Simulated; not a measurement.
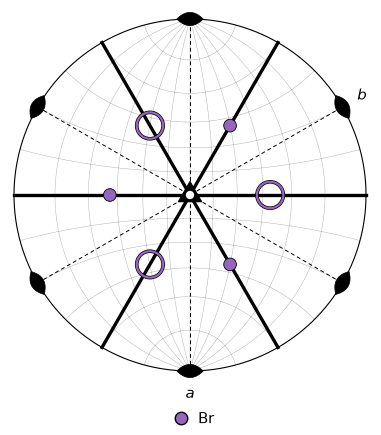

For AcBr2, coordinates from a relaxation at fixed volume with DFT PBEsol, scalar-relativistic, plane waves, PAW; the starting structure was generated, so it need not be a known form of this composition: directions from one actinium atom at (0, 0, 0) to its bonded neighbours, in stereographic projection down c (filled: above the plane of the page or in it, open: below). Symmetry computed with spglib at a tolerance of 0.002 Å; standard conventional cell.

Neighbours are counted up to 3.99 Å for Br. The symmetry elements of the site are drawn in: heavy lines are mirror planes (a heavy rim: a mirror in the plane of the page); lens, triangle, square and hexagon are 2-, 3-, 4- and 6-fold axes, a lens in an open square is −4, a triangle in an open hexagon −6; thin dashed diameters join the ends of axes that lie in the page; a small open circle marks inversion.

```cif
data_structure
_symmetry_space_group_name_H-M 'P 1'
_symmetry_Int_Tables_number 1
_cell_length_a 4.0742
_cell_length_b 4.0742
_cell_length_c 26.9567
_cell_angle_alpha 90.000
_cell_angle_beta 90.000
_cell_angle_gamma 120.000
_cell_volume 387.51
loop_
_atom_site_label
_atom_site_type_symbol
_atom_site_fract_x
_atom_site_fract_y
_atom_site_fract_z
_atom_site_occupancy
Ac1 Ac 0.00000 0.00000 0.00000 1
Br1 Br 0.33333 0.66667 0.92406 1
Br2 Br 0.00000 0.00000 0.74260 1
Ac2 Ac 0.66667 0.33333 0.33333 1
Br3 Br 0.00000 0.00000 0.25740 1
Br4 Br 0.66667 0.33333 0.07594 1
Ac3 Ac 0.33333 0.66667 0.66667 1
Br5 Br 0.66667 0.33333 0.59073 1
Br6 Br 0.33333 0.66667 0.40927 1
```

How many neighbours are there, and at what angles?

Answer. 6: 6 Br at 3.12 Å. Angles between bonds: 82° (6×), 98° (6×), 180° (3×).

What is the site's symmetry in the crystal?

Answer. Point group -3m (D3d), order 12: one threefold axis, three twofold axes, three mirror planes, an inversion centre. In R-3m (No. 166, hexagonal axes) this is Wyckoff position 3a.

The PBEsol fixed-volume relaxation behind this (3 atoms in its input) took 43 s of wall time on 4 threads (processor not recorded). The program was a development build.
